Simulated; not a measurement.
# Vibrational modes of MgI₂

A single layer of MgI₂ with a hexagonal cell, 3.3 Å from its lowest to its highest nuclei, with a = 4.071 Å in the plane. The arrows show how the atoms move in three of the vibrations at the zone centre; half a period later all arrows turn round. Modes computed with LDA by linear response (a plane-wave cutoff of 420 eV and 6 × 6 × 1 k-points).

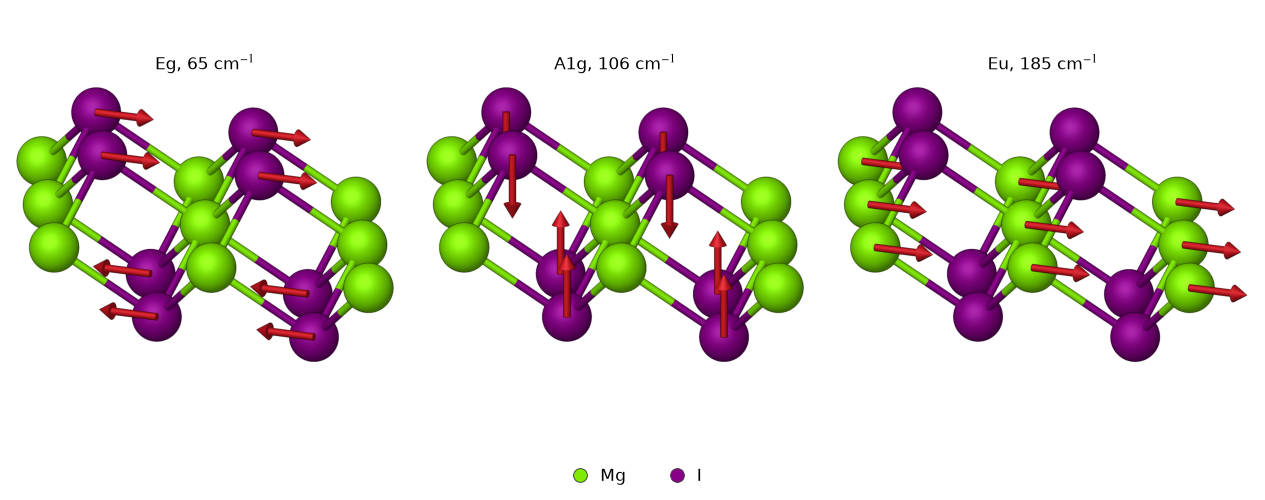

- The Eg mode at 65 cm⁻¹ is twofold, so the motion can also point elsewhere; in it the Mg atom stays at rest and the I atoms move.
- The A1g mode at 106 cm⁻¹: only I atoms move. It is seen in Raman scattering.
- The Eu mode at 185 cm⁻¹ is twofold, so the motion can also point elsewhere; in it Mg has 91 % of the kinetic energy. It absorbs infrared light.

The run (DFPT phonons and Raman tensors, LDA, MgI2, 3 atoms, k-mesh 6×6×1, cutoff 420 eV) took 6.6 min on 4 threads of Intel Xeon 6975P-C (Granite Rapids), shared host.
